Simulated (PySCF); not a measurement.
# C4H4ClF2O (doublet): what the fields show

The calculation's input:

```
{"job": {"kind": "epr", "basis": "pcH-1"}, "charge": 0, "multiplicity": 2}
F      1.664219    -0.438097    -1.870818
C      1.133430     0.391888    -0.973838
F      1.895113     1.475583    -0.830009
C      0.358704    -0.119322     0.137324
Cl     1.478850    -0.926311     1.373004
C     -0.654350     0.842956     0.767446
O     -1.738010     0.062823     0.267682
C     -0.872255    -0.962198    -0.214402
H     -0.651035     1.860656     0.370720
H     -0.633240     0.864140     1.859380
H     -1.015745    -1.169023    -1.277280
H     -0.964482    -1.883781     0.364763
```

Launched as:

```sh
OMP_NUM_THREADS=1 python probes_run.py task.json out
```

Geometry: GFN2-xTB.

All numbers below come from PySCF 2.14.0, density-fitted response routines, UKS B3LYP, pcH-1 on C Cl F H O, non-relativistic, mean-field spin-orbit, GIAO.

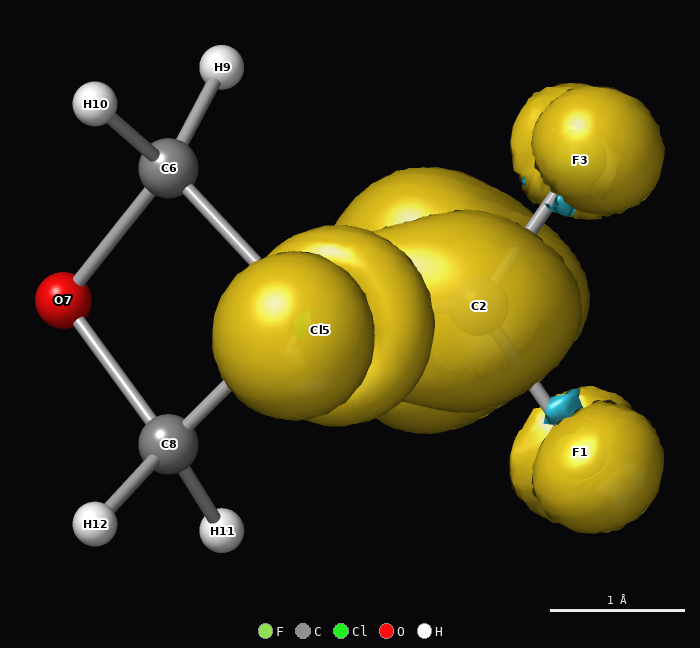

Figure 1. Isosurfaces of the spin density at +0.02 (yellow) and −0.02 e/Å³ (cyan), seen across its widest extent.

Which atoms carry the spin?

Answer. The unpaired spin (1 electron) lies mostly on C2 (about 0.6), Cl5 (about 0.1), F3 (about 0.1) and F1 (about 0.1), in electrons by Hirshfeld's partition.

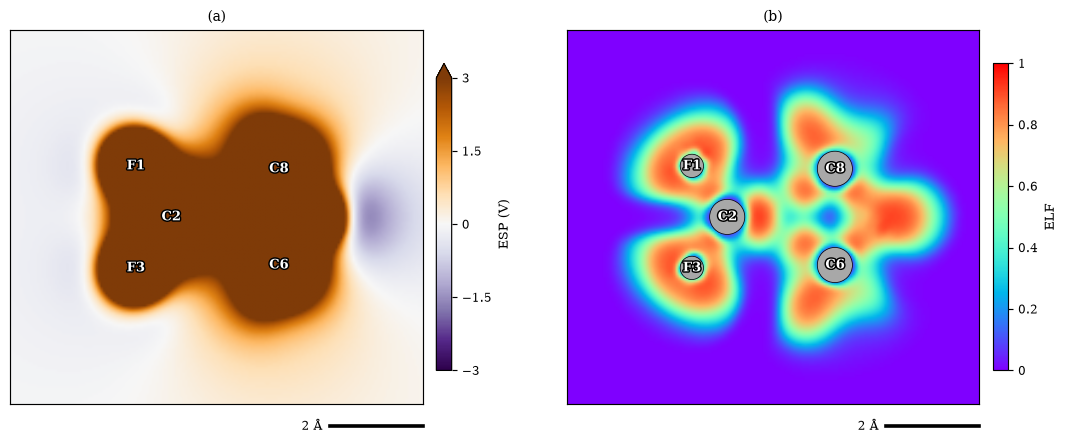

Figure 2. (a) molecular electrostatic potential; (b) ELF on the plane of atoms F1, C2 and F3. Grey discs cover the atomic cores in the ELF map.

What do the fields say about this system?

Answer. The plane passes through F and C nuclei. C–F (1.33 Å): the ELF peaks at about 0.85 between the atoms: a polar covalent bond. The ELF also peaks beside F3, O7 and F1, away from the bonds: non-bonding electrons, paired or unpaired. In this plane, outside the dense part of the molecule, the potential is most negative (−1.5 V) near O7, which lies off the plane.

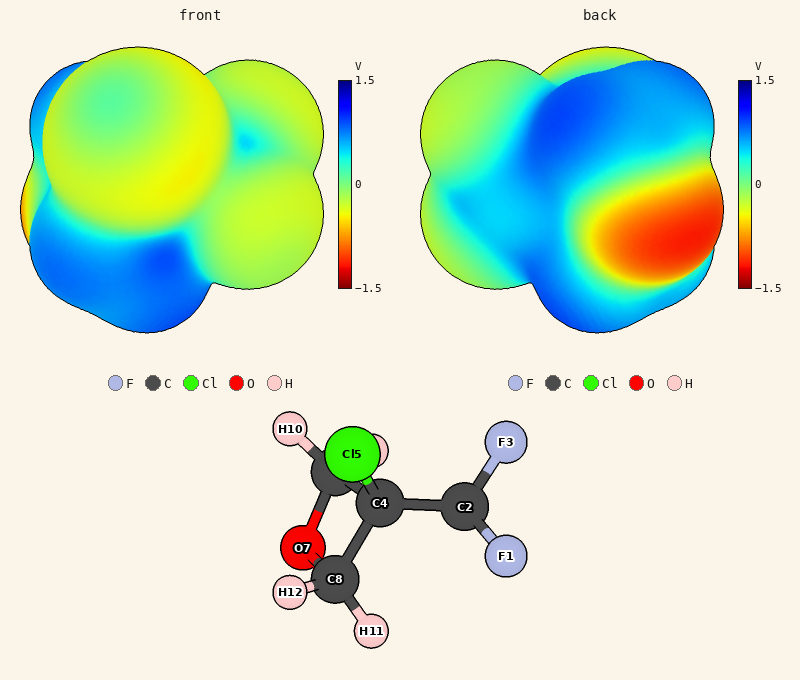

Figure 3. The molecular electrostatic potential painted on the density surface at 0.001 e/bohr³, seen from the front and from behind; red is negative and blue positive. The bare structure is drawn below in the same view.

Which sites attract a positive test charge, and which a negative one?

Answer. A positive charge is drawn to the negative regions and a negative charge to the positive ones. The most negative region (about −1.1 V) lies over O7, the most positive (about +0.9 V) over C6, C8, H9 and H11. O7 is a likely acceptor of a hydrogen bond.

Cost: the PySCF run behind this (12 atoms in its input) took 2.3 min on one thread of Intel Xeon at 2.5 GHz, with a peak memory of 0.94 GiB. The host was shared, so the time is rough.
